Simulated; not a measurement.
# Vibrational modes of AlGaAs₂

AlGaAs₂ (space group P4̄m2, No. 115), with a = 4.009 Å and c = 11.326 Å. Drawn is one of the zone-centre modes. The arrows give direction and relative size of each atom's displacement. Modes computed with PBEsol by linear response (a plane-wave cutoff of 420 eV and 8 × 8 × 2 k-points), at the computed lattice constants.

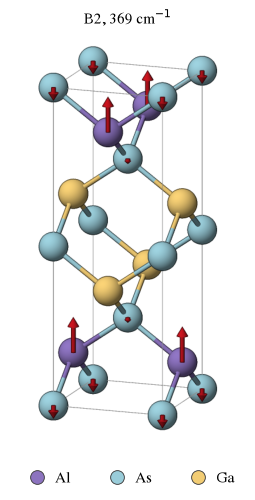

The B2 mode at 369 cm⁻¹: Al has 79 % of the kinetic energy. It is active in infrared absorption and Raman scattering. For polar vibrations these are the transverse frequencies; the longitudinal partner, which the crystal's own electric field lifts, lies higher.

The structure was drawn up for calculations; no measured crystal of this kind stands behind it.

The run (DFPT phonons and Raman tensors, PBEsol, AlGaAs2, 8 atoms, k-mesh 8×8×2, cutoff 420 eV) took 18 min on 8 threads of Arm Neoverse V2, shared host.
